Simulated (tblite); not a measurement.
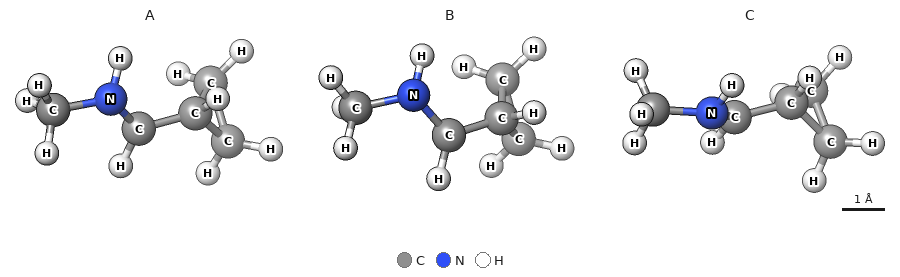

3 geometries from one relaxation of C$_{5}$H$_{10}$N (multiplicity 2), in shuffled order. Style: ball-and-stick. Shown at a tilt.

The calculation used GFN2-xTB geometry optimisation, gas phase in tblite. 

Q: Order the frames from highest to lowest energy.

A: B, A, C. They are steps 0, 113, 166, at +0.312 eV, +0.116 eV relative to the last. The energy falls by 0.312 eV in 166 geometry steps. The atom that moves furthest after the best rigid fit is an H atom (1.67 Å). Largest moves by element: H 1.67 Å, C 0.81 Å, N 0.44 Å. Near-neighbour distances that change, for instance: C–N 1.453 → 1.393 Å, C–C 1.504 → 1.523 Å, H–N 1.028 → 1.013 Å, C–C 1.459 → 1.447 Å. Among the angles between lasting bonds that change: C–N–C 112.5° → 118.2°, N–C–H 121.3° → 116.0°, N–C–H 111.3° → 108.7°. Among other motions, torsion angles change about C–C by about 90°. The run took 0.8 s on 1 thread of Arm Neoverse V1 (shared host).
